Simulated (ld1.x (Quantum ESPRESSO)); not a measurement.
# Pseudopotential generation for lutetium: TM, PBEsol

Aim: build the potential from the settings below, then test how well it stands in for the atom: other configurations, scattering, ghost states and the plane-wave cutoff that it needs.

The numbers are computed with ld1.x (Quantum ESPRESSO) 7.5 (PBEsol, scalar-relativistic, spin-unpolarised reference atom).

15 further runs of the same task are left out: 9 that didn't finish, 6 set aside as unsound or not needed.

## (1) The atom and the settings

Typed settings, in words:

| Property | Result |
| --- | --- |
| element | lutetium (Lu, Z = 71) |
| type | norm-conserving Troullier–Martins (Kleinman–Bylander form) |
| frozen core | [Kr] 4d10 |
| valence charge | 25 |
| reference configuration | 4f14 5s2 5p6 5d1 6s2 6p0 |
| partial waves | 5s (bound): rc 1.05 bohr; 5p (bound): rc 2.10 bohr; 5d (bound): rc 2.10 bohr; 4f (bound): rc 1.15 bohr |
| occupied shells without a wave | 6s |
| local potential | all-electron potential smoothed inside 1.50 bohr (lloc = -1) |
| core correction | Bessel-smoothed model core, default radius (core density twice the valence density) |

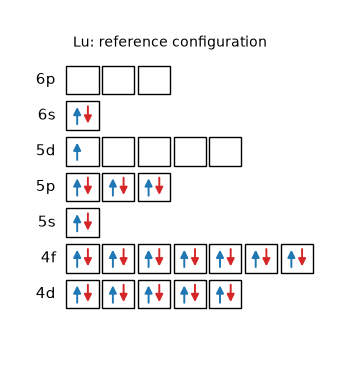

The outer shells as boxes. The arrows follow Hund's rule for the drawing; the calculation itself is spin-unpolarised.

## (2) The generation run

File Lu.in:

```
 &input
   title='Lu', zed=71., rel=1, dft='PBESOL', iswitch=3,
   config='[Xe] 4f14 5d1 6s2 6p0',
   nld=4, rlderiv=2.30, eminld=-6.0, emaxld=5.0, deld=0.02
 /
 &inputp
   pseudotype=2, tm=.true., lloc=-1, rcloc=1.50,
   nlcc=.true., new_core_ps=.true.,
   file_pseudopw='Lu.UPF', file_wfcaegen='ae.wfc', file_wfcncgen='nc.wfc', file_beta='beta', file_chi='chi'
 /
4
5S  1  0   2.00   0.00  1.05  1.05  0.0
5P  2  1   6.00   0.00  2.10  2.10  0.0
5D  3  2   1.00   0.00  2.10  2.10  0.0
4F  4  3  14.00   0.00  1.15  1.15  0.0
 &test
   configts(1)='4f14 5s2 5p6 5d1 6s2 6p0'
 /
```

Run with:

```bash
$ ld1.x < Lu.in > Lu.out
```

Output in Lu.out (without the banner and most projector matrices):

```text
     Program LD1 v.7.5
     --------------------------- All-electron run ----------------------------

     Lu
     scalar relativistic calculation

     atomic number is 71.00
     dft =PBESOL   lsd =0 sic =0 latt =0  beta=0.20 tr2=1.0E-14
     Exchange-correlation= PBESOL
                           (   1   4  10   8   0   0   0)
     mesh =1271 r(mesh) = 100.71756 a.u. xmin = -7.00 dx = 0.01250
     1 Ry =  13.60569312 eV, c = 137.03599908

     n l     nl                  e(Ry)          e(Ha)          e(eV)
     1 0     1S 1( 2.00)     -4646.7559     -2323.3779    -63222.3348
     2 0     2S 1( 2.00)      -791.0084      -395.5042    -10762.2176
     2 1     2P 1( 6.00)      -695.9169      -347.9585     -9468.4322
     3 0     3S 1( 2.00)      -179.2431       -89.6216     -2438.7273
     3 1     3P 1( 6.00)      -150.7136       -75.3568     -2050.5628
     4 0     4S 1( 2.00)       -35.6600       -17.8300      -485.1794
     4 1     4P 1( 6.00)       -26.2987       -13.1493      -357.8118
     3 2     3D 1(10.00)      -116.4633       -58.2317     -1584.5642
     5 0     5S 1( 2.00)        -4.4897        -2.2448       -61.0853
     5 1     5P 1( 6.00)        -2.3283        -1.1642       -31.6787
     4 2     4D 1(10.00)       -14.0943        -7.0472      -191.7629
     4 3     4F 1(14.00)        -0.7094        -0.3547        -9.6518
     5 2     5D 1( 1.00)        -0.1299        -0.0650        -1.7675
     6 0     6S 1( 2.00)        -0.3436        -0.1718        -4.6756
     6 1     6P 1( 0.00)        -0.0970        -0.0485        -1.3193

     final scf error:  1.9E-15 reached in  34 iterations

     Etot =  -29117.769752 Ry,  -14558.884876 Ha, -396167.439666 eV

     Ekin =   31818.618912 Ry,   15909.309456 Ha,  432914.364518 eV
     Encl =  -71767.991384 Ry,  -35883.995692 Ha, -976453.266828 eV
     Eh   =   11422.952952 Ry,    5711.476476 Ha,  155417.192423 eV
     Exc  =    -591.350232 Ry,    -295.675116 Ha,   -8045.729779 eV

     normalization and overlap integrals

     s(1S/1S) =  1.000000  <r> =   0.0193  <r2> =    0.0005  r(max) =   0.0121
     s(2S/2S) =  1.000000  <r> =   0.0818  <r2> =    0.0079  r(max) =   0.0689
     s(2P/2P) =  1.000000  <r> =   0.0729  <r2> =    0.0065  r(max) =   0.0564
     s(3S/3S) =  1.000000  <r> =   0.2127  <r2> =    0.0517  r(max) =   0.1969
     s(3P/3P) =  1.000000  <r> =   0.2124  <r2> =    0.0523  r(max) =   0.1920
     s(4S/4S) =  1.000000  <r> =   0.4780  <r2> =    0.2581  r(max) =   0.4437
     s(4P/4P) =  1.000000  <r> =   0.5080  <r2> =    0.2937  r(max) =   0.4664
     s(3D/3D) =  1.000000  <r> =   0.1925  <r2> =    0.0435  r(max) =   0.1572
     s(5S/5S) =  1.000000  <r> =   1.1709  <r2> =    1.5449  r(max) =   1.0380
     s(5P/5P) =  1.000000  <r> =   1.3946  <r2> =    2.2185  r(max) =   1.1910
     s(4D/4D) =  1.000000  <r> =   0.5477  <r2> =    0.3483  r(max) =   0.4782
     s(4F/4F) =  1.000000  <r> =   0.7247  <r2> =    0.7013  r(max) =   0.4664
     s(5D/5D) =  1.000000  <r> =   2.9076  <r2> =   10.8458  r(max) =   1.8447
     s(6S/6S) =  1.000000  <r> =   3.6304  <r2> =   15.0329  r(max) =   3.0414
     s(6P/6P) =  1.000000  <r> =   5.3330  <r2> =   33.1609  r(max) =   4.2623

     ------------------------ End of All-electron run ------------------------

     --------------------- Generating NC pseudopotential ---------------------

      Generating local potential from pseudized AE potential:
      Matching radius rcloc =   1.5000

      Local pseudo, rcloc= 1.510 Estimated cut-off energy=    10.95 Ry

      Computing core charge for nlcc:

       r > 0.57 : true rho core
      Core charge pseudized with two Bessel functions
      Integrated core pseudo-charge :  27.80

      Wfc   5S  rcut= 1.038  Using Troullier-Martins method

      Wfc   5P  rcut= 2.090  Using Troullier-Martins method

      Wfc   5D  rcut= 2.090  Using Troullier-Martins method

      Wfc   4F  rcut= 1.147  Using Troullier-Martins method

     ------------------- End of pseudopotential generation -------------------

     [... the all-electron block is printed once more ...]


     Computing logarithmic derivative in   2.29582
     Computing logarithmic derivative in   2.29582
     Computing the partial wave expansion
     R is outside the sphere for l=    0 j= 0.00
     R is outside the sphere for l=    1 j= 0.00
     R is outside the sphere for l=    2 j= 0.00
     R is outside the sphere for l=    3 j= 0.00

     ---------------------- Testing the pseudopotential ----------------------

     Lu
     scalar relativistic calculation

     atomic number is 71.00   valence charge is 25.00
     dft =PBESOL   lsd =0 sic =0 latt =0  beta=0.20 tr2=1.0E-14
     mesh =1271 r(mesh) = 100.71756 xmin = -7.00 dx = 0.01250

     n l     nl             e AE (Ry)        e PS (Ry)    De AE-PS (Ry)
     4 3     4F   1(14.00)       -0.70939       -0.70939       -0.00000
     1 0     5S   1( 2.00)       -4.48969       -4.48976        0.00008
     2 1     5P   1( 6.00)       -2.32834       -2.32834        0.00000
     3 2     5D   1( 1.00)       -0.12991       -0.12990       -0.00000
     2 0     6S   1( 2.00)       -0.34365       -0.34613        0.00248
     3 1     6P   1( 0.00)       -0.09697       -0.09927        0.00230

     eps = 3.3E-15  iter = 17

     Etot =  -29117.769752 Ry,  -14558.884876 Ha, -396167.439666 eV
     Etotps =  -646.299824 Ry,    -323.149912 Ha,   -8793.357067 eV

     Ekin =     593.651616 Ry,     296.825808 Ha,    8077.041708 eV
     Encl =   -1214.245504 Ry,    -607.122752 Ha,  -16520.651708 eV
     Ehrt =     511.580503 Ry,     255.790252 Ha,    6960.407333 eV
     Ecxc =    -177.161483 Ry,     -88.580742 Ha,   -2410.404772 eV
     (Ecc =    -109.170310 Ry,     -54.585155 Ha,   -1485.337730 eV)
     Epseu=    -360.124955 Ry,    -180.062478 Ha,   -4899.749628 eV

     ---------------------- End of pseudopotential test ----------------------
```

Run time: 2.6 s. Hardware: 1 thread of Neoverse-V1, shared host. (Generation and the later configuration tests together.)

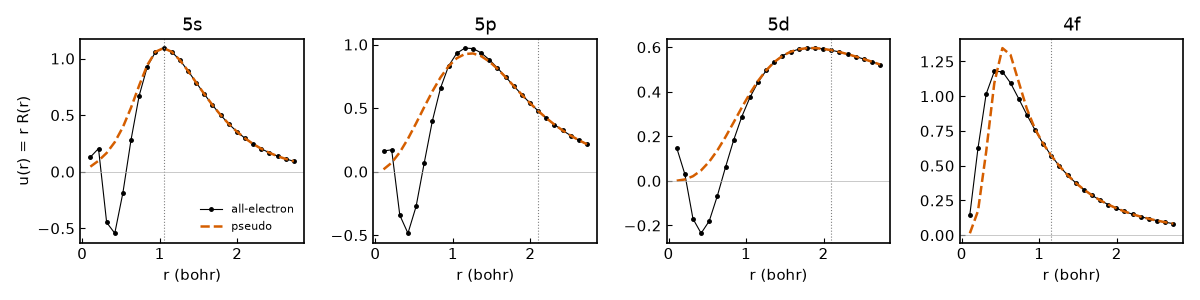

Bound waves of the atom and their pseudo partners (5s, 5p, 5d, 4f), with the matching radii dotted. The curves join 26 sampled radii, too few to resolve the innermost nodes.

[end of part 1 of 2]
